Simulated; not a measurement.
**Run report: CdTe, single-point calculation**

The run: single-point calculation of CdTe (F-43m, 2 atoms in the cell). Method and program: DFT, PBE, plane waves, PAW, spin-orbit coupling.

The structure was built on a prototype by a generator; it need not be a known phase.

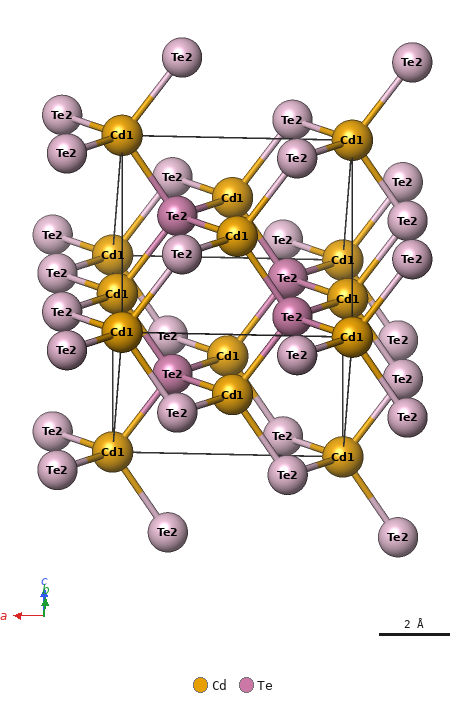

Fig. 1: The structure (ball-and-stick view of the cell 4 times as large as that of the calculation, set on its symmetry axes, seen at an oblique angle; neighbours outside the cell are drawn fainter; atoms are numbered from 1 in the order of the input). An atom can appear more than once, as a periodic image. Near neighbours in the periodic cell (some may lie outside the picture): Cd has 4 Te at 2.87 Å; Te has 4 Cd at 2.87 Å.

## Outcome

| quantity | value |
| --- | --- |
| outcome | refused by the program |
| space group (tolerance 0.01 Å) | F-43m (216) |
| hardware | 4 threads of Arm Neoverse V1, 24 GiB of memory available, shared host |

## Diagnosis

This input holds a deliberate fault: an unknown element (`crystal.atoms[0].symbol`). The program refused the input: “YAML parse error: error: line 7 column 17: `CDx` is not an element symbol (H … Og, case-exact) --> <input>:7:17 | 5 | - [3.3094743502, 3.3094743502, 0.0] 6 | atoms: 7 | - { symbol: CDx, position: [0.0, 0.0, 0.0] } | ^ `CDx` is not an element symbol (H … Og, case-exact) 8 | - { symbol: Te, position: [0.25, 0.25, 0.25] …”

## The input
```yaml
crystal:
  lattice:
    - [0.0, 3.3094743502, 3.3094743502]
    - [3.3094743502, 0.0, 3.3094743502]
    - [3.3094743502, 3.3094743502, 0.0]
  atoms:
    - { symbol: CDx, position: [0.0, 0.0, 0.0] }
    - { symbol: Te, position: [0.25, 0.25, 0.25] }
basis:
  ecutwfc: 420
  ecutrho_ratio: 4
kpoints:
  mp_grid: { grid: [10, 10, 10] }
hamiltonian:
  xc: pbe
scf:
  occupations: { method: gaussian, width: 0.05 }
  max_iter: 100
output:
  forces: true
  stress: true
magnetization:
  noncollinear: true
  spin_orbit: true
```

Run as:
```bash
dft run input.yaml --threads 4 --pin off --max-ram 7168MiB --backend cpu --events-out ev --progress --plain --runs-dir out
```

## What the program printed
```
Error: YAML parse error: error: line 7 column 17: `CDx` is not an element symbol (H … Og, case-exact)
 --> <input>:7:17
  |
5 |     - [3.3094743502, 3.3094743502, 0.0]
6 |   atoms:
7 |     - { symbol: CDx, position: [0.0, 0.0, 0.0] }
  |                 ^ `CDx` is not an element symbol (H … Og, case-exact)
8 |     - { symbol: Te, position: [0.25, 0.25, 0.25] }
9 | basis:
  |
```

Time and hardware: the run behind this (2 atoms in its input) lasted 0.02 s of wall time on 4 threads of Arm Neoverse V1. The machine was shared, so the time is rough. The program was a development build.
